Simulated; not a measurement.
# CH5BF2O: what the fields show

Input

```
crystal:
  periodic: [false, false, false]
  atoms:
    - {symbol: B, position_ang: [-0.008929, -0.748544, 0.302027]}
    - {symbol: C, position_ang: [0.682614, 0.758251, -0.362041]}
    - {symbol: F, position_ang: [-0.163270, -1.659635, -0.693807]}
    - {symbol: F, position_ang: [0.728047, -1.125600, 1.360020]}
    - {symbol: H, position_ang: [-0.624436, 0.564412, 0.102268]}
    - {symbol: O, position_ang: [-1.384107, -0.181537, 0.723791]}
    - {symbol: H, position_ang: [1.514268, 0.198270, -0.794538]}
    - {symbol: H, position_ang: [1.081144, 1.443671, 0.385090]}
    - {symbol: H, position_ang: [0.253211, 1.318021, -1.200353]}
    - {symbol: H, position_ang: [-2.078643, -0.567409, 0.177544]}
basis:
  gaussian: {orbitals: def2-TZVPP}
hamiltonian: {xc: pbe0, dispersion: d4}
output: {orbitals: {seedname: orbitals}}
```

Command:

```sh
dft run in.yaml --threads 4 --pin off --events-out ev --progress --plain --max-ram 9574MiB
```

A transition-state structure; geometry: PBE0-D4/def2-TZVP.

Computed with RKS PBE0-D4/def2-TZVPP.

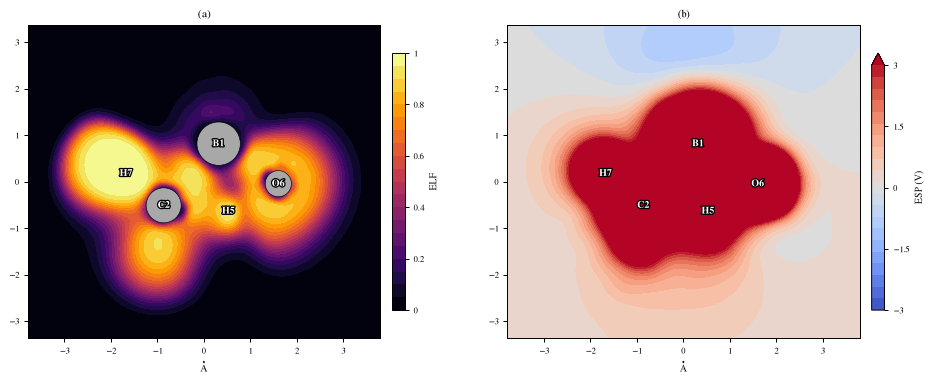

Figure 1. (a) ELF; (b) molecular electrostatic potential on the plane of atoms B1, O6 and H5. Grey discs cover the atomic cores in the ELF map.

> Read the bonding off the picture.

Atoms in the plane: B, C, H and O. O6···H5 (1.23 Å): the ELF climbs to about 0.90 towards the hydrogen, whose own shell it is. B–O (1.55 Å): the ELF peaks at about 0.90 between the atoms (a shared but strongly polarised pair). C–B (1.79 Å): the ELF peaks at about 0.95 between the atoms; a shared electron pair. C–H (1.09 Å): the ELF climbs to about 1 towards the hydrogen: a covalent bond by its length. The ELF also peaks beside O6, away from the bonds: lone-pair regions. In this plane, outside the dense part of the molecule, the potential is most negative (−0.9 V) near F4, which lies off the plane.

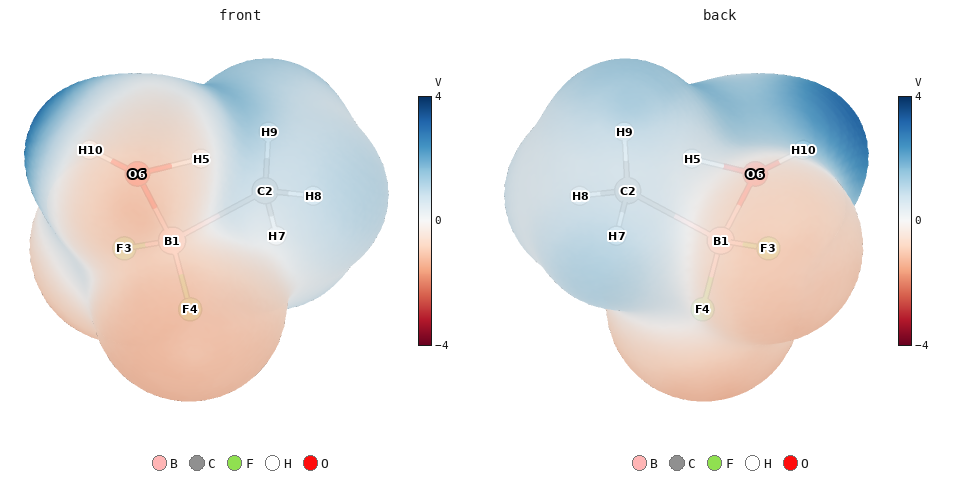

Figure 2. The electrostatic potential painted on the density surface at 0.002 e/bohr³, seen from the front and from behind; the colour scale runs from red (negative) to blue (positive).

> Where is the surface potential most negative and most positive?

The most negative region (about −1.2 V) lies over F4, the most positive (about +3.0 V) over H10.

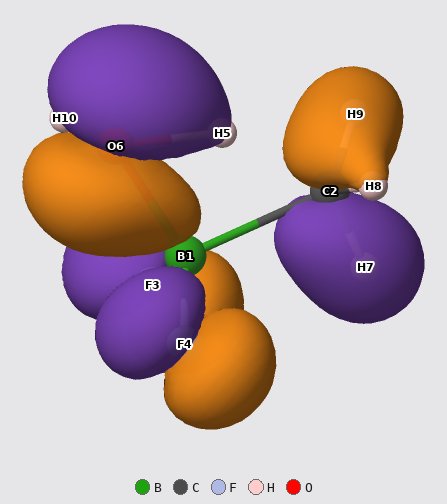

Figure 3. The HOMO−1 at ±0.1 Å⁻³ᐟ² (orange and purple are the two phases), seen at a tilt.

> What is the character of this orbital?

Its weight (Hirshfeld) is mainly on O6 (about 40 %), F3 (about 20 %), F4 (about 15 %) and C2 (about 10 %); largely a combination of lone pairs on O6, F3 and F4. Its energy is −10.68 eV.

Time and hardware: a run of the PBE0-D4/def2-TZVPP calculation behind this (10 atoms in its input) took 3.3 s of wall time on 4 threads of Arm Neoverse N1. The host was shared with other jobs. The program was a development build.
